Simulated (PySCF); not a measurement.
**One shape, several levels: C3H4O2 (SMILES COC=C=O)**

Wanted: a comparison of 6 runs (HF/3-21G, HF/def2-SVP, B3LYP/6-31G*, PBE0/def2-SVP, TPSS/cc-pVDZ) of C3H4O2. The job is set up through a Python script.

The results are computed with PySCF 2.14.0.

## 1. The molecule

C3H4O2: 9 atoms, total charge 0, spin state singlet. SMILES: `COC=C=O`. Geometry: relaxed at GFN2-xTB. This is one conformer, not always the lowest.

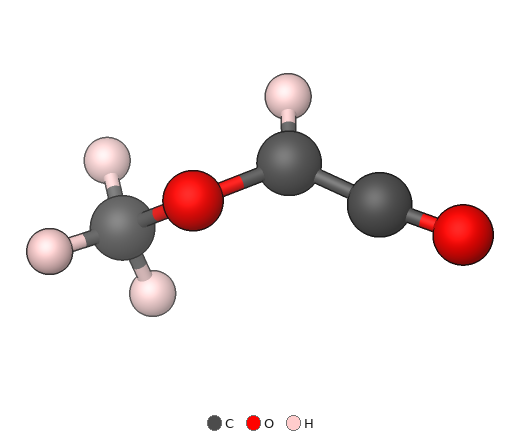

The structure, seen from a chosen angle (carbon dark grey, oxygen red, hydrogen pink).

## 2. Energy and gradient at HF/3-21G (run 1)

Input file geometry.xyz:

```xyz
9

C     -0.443940    -0.894830    -0.978330
O      0.458070     0.151210    -0.690700
C      0.575840     0.423830     0.661900
C      0.349080     1.590460     1.191730
O      0.229930     2.625590     1.711680
H     -0.399780    -1.040780    -2.055940
H     -0.151150    -1.821820    -0.471880
H     -1.467600    -0.636440    -0.686050
H      0.849540    -0.397220     1.317590
```

Input file input.py:

```python
# COC=C=O
from pyscf import gto, scf

system = gto.M(
    atom='geometry.xyz',
    basis='3-21g',
    verbose=4,
    max_memory=1860,
    spin=0,
    charge=0,
)

calc0 = scf.RHF(system)
calc0.conv_tol = 1e-10
calc0.kernel()
if not calc0.converged:
    calc0 = calc0.newton().run(calc0.mo_coeff, calc0.mo_occ)

e_tot = calc0.e_tot
print('E = %.10f Eh' % e_tot)
grad = calc0.nuc_grad_method().kernel()
dip = calc0.dip_moment()
pop, q = calc0.mulliken_pop()
```

Started as:

```bash
$ OMP_NUM_THREADS=1 python input.py
```

Standard output:

```text
PySCF version 2.14.0

[... 71 lines left out ...]
converged SCF energy = -264.098949575495
[... 12 lines left out ...]
Dipole moment(X, Y, Z, Debye): -1.05198, -2.84050,  0.08340
[... 63 lines left out ...]
charge of    8H =      0.25888
```

Wall time 4.2 s (1 thread of Intel Xeon at 2.50GHz (Skylake/Cascade Lake), shared host); peak memory 0.12 GiB.

## 3. Energy and forces at HF/def2-SVP (run 2)

Input file calc.py:

```python
import pyscf.grad
from pyscf import gto, scf

molecule = gto.M(
    atom=[
    ('C', (-0.443940, -0.894830, -0.978330)),
    ('O', (0.458070, 0.151210, -0.690700)),
    ('C', (0.575840, 0.423830, 0.661900)),
    ('C', (0.349080, 1.590460, 1.191730)),
    ('O', (0.229930, 2.625590, 1.711680)),
    ('H', (-0.399780, -1.040780, -2.055940)),
    ('H', (-0.151150, -1.821820, -0.471880)),
    ('H', (-1.467600, -0.636440, -0.686050)),
    ('H', (0.849540, -0.397220, 1.317590)),
],
    verbose=4,
    max_memory=1860,
    charge=0,
    basis='def2-svp',
    spin=0,
)

mf = scf.RHF(molecule)
mf.conv_tol = 1e-10
mf.kernel()
if not mf.converged:
    mf = mf.newton().run(mf.mo_coeff, mf.mo_occ)

energy = mf.e_tot
print(f'total energy: {energy:.8f} hartree')
grad = mf.Gradients().kernel()
dip = mf.dip_moment()
pop, q = mf.mulliken_pop()
```

Started as:

```bash
$ OMP_NUM_THREADS=1 python calc.py
```

Standard output:

```text
PySCF version 2.14.0

[... 71 lines left out ...]
converged SCF energy = -265.376596167718
total energy: -265.37659617 hartree
[... 11 lines left out ...]
Dipole moment(X, Y, Z, Debye): -0.85697, -2.72366, -0.07810
[... 100 lines left out ...]
charge of    8H =      0.08999
```

Wall time 15 s (1 thread of Intel Xeon at 2.50GHz (Skylake/Cascade Lake), shared host); peak memory 0.18 GiB.

Run 3 isn't shown in full; the table further down has it.

## 4. Energy and forces at B3LYP/6-31G(d) (Cartesian functions) (run 4)

Input file job.py:

```python
from pyscf import gto, dft

system = gto.M(
    atom='''
C   -0.443940  -0.894830  -0.978330
O    0.458070   0.151210  -0.690700
C    0.575840   0.423830   0.661900
C    0.349080   1.590460   1.191730
O    0.229930   2.625590   1.711680
H   -0.399780  -1.040780  -2.055940
H   -0.151150  -1.821820  -0.471880
H   -1.467600  -0.636440  -0.686050
H    0.849540  -0.397220   1.317590
''',
    cart=True,
    max_memory=1860,
    charge=0,
    basis='6-31g*',
    verbose=3,
)

myscf = dft.RKS(system)
myscf.xc = 'b3lyp'
myscf.grids.level = 5
myscf.conv_tol = 1e-10
myscf.kernel()
if not myscf.converged:
    myscf = myscf.newton().run(myscf.mo_coeff, myscf.mo_occ)

energy = myscf.e_tot
print('E = %.10f Eh' % energy)
grad = myscf.nuc_grad_method().kernel()
myscf.analyze()
```

Started as:

```bash
$ OMP_NUM_THREADS=1 python job.py
```

Standard output:

```text
converged SCF energy = -267.094867396351
[... 22 lines left out ...]
MO #13  energy= -0.469311186954066 occ= 2
[... 13 lines left out ...]
MO #27  energy= 0.19999582237587   occ= 0
[... 13 lines left out ...]
MO #41  energy= 0.845910014307856  occ= 0
[... 13 lines left out ...]
MO #55  energy= 1.50228639120851   occ= 0
[... 13 lines left out ...]
MO #69  energy= 2.20141115424265   occ= 0
[... 13 lines left out ...]
MO #83  energy= 4.74362087449845   occ= 0
[... 10 lines left out ...]
Dipole moment(X, Y, Z, Debye): -0.74857, -2.22687, -0.07370
```

Wall time 52 s (1 thread of Intel Xeon at 2.50GHz (Skylake/Cascade Lake), shared host); peak memory 0.84 GiB.

Run 5 isn't shown in full; the table further down has it.

## 5. Energy and gradient at TPSS/cc-pVDZ (run 6)

Input file calc.py:

```python
# COC=C=O
from pyscf import gto, dft

mol = gto.M(
    atom=[
    ('C', (-0.443940, -0.894830, -0.978330)),
    ('O', (0.458070, 0.151210, -0.690700)),
    ('C', (0.575840, 0.423830, 0.661900)),
    ('C', (0.349080, 1.590460, 1.191730)),
    ('O', (0.229930, 2.625590, 1.711680)),
    ('H', (-0.399780, -1.040780, -2.055940)),
    ('H', (-0.151150, -1.821820, -0.471880)),
    ('H', (-1.467600, -0.636440, -0.686050)),
    ('H', (0.849540, -0.397220, 1.317590)),
],
    max_memory=1860,
    spin=0,
    verbose=4,
    basis='cc-pvdz',
)

mf = dft.RKS(mol)
mf.xc = 'tpss'
mf.conv_tol = 1e-10
mf.grids.level = 5
mf.kernel()
if not mf.converged:
    mf = mf.newton().run(mf.mo_coeff, mf.mo_occ)

e_tot = mf.e_tot
print('Final energy', e_tot)
grad = mf.nuc_grad_method().kernel()
dip = mf.dip_moment()
pop, q = mf.mulliken_pop()
```

Started as:

```bash
$ OMP_NUM_THREADS=1 python calc.py
```

Standard output:

```text
PySCF version 2.14.0

[... 82 lines left out ...]
converged SCF energy = -267.157579285773
Final energy -267.1575792857732
[... 12 lines left out ...]
Dipole moment(X, Y, Z, Debye): -0.69768, -1.94298, -0.11574
[... 100 lines left out ...]
charge of    8H =      0.04258
```

It took 97 s on 1 thread of Intel Xeon at 2.50GHz (Skylake/Cascade Lake), shared host; peak memory 0.92 GiB.

## 6. All runs side by side

```
run                               level  integration grid  Cartesian functions  energy (Eh)  dipole moment (D)  HOMO energy (eV)  LUMO energy (eV)  wall time
  1                            HF/3-21G                 –                   no  -264.098950               3.03             -9.21              3.19      4.2 s
  2                         HF/def2-SVP                 –                   no  -265.376596               2.86             -9.51              2.98       15 s
  3  B3LYP/6-31G* (spherical functions)                 5                   no  -267.090148               2.34             -5.94             -1.45       57 s
  4  B3LYP/6-31G* (Cartesian functions)                 5                  yes  -267.094867               2.35             -5.95             -1.46       52 s
  5                       PBE0/def2-SVP                 5                   no  -266.597834               2.35             -6.39             -1.42       57 s
  6                        TPSS/cc-pVDZ                 5                   no  -267.157579               2.07             -4.96             -2.23       97 s
```

## 7. What came out

```
                       quantity          value
            run 6: total energy  -267.15758 Eh
           run 6: dipole moment         2.07 D
             run 6: HOMO energy       -4.96 eV
             run 6: LUMO energy       -2.23 eV
           run 6: HOMO–LUMO gap        2.74 eV
run 6: largest force on an atom     1.958 eV/Å
```

**Reading.** The dipole moment (its size) runs from 2.07 D (TPSS/cc-pVDZ) to 3.03 D (HF/3-21G). The two ends differ in method and basis. The HOMO–LUMO gap runs from 2.74 eV (TPSS/cc-pVDZ) to 12.49 eV (HF/def2-SVP). Totals of different functionals can't be ranked against each other. All runs together took 4.7 min, the longest 97 s.
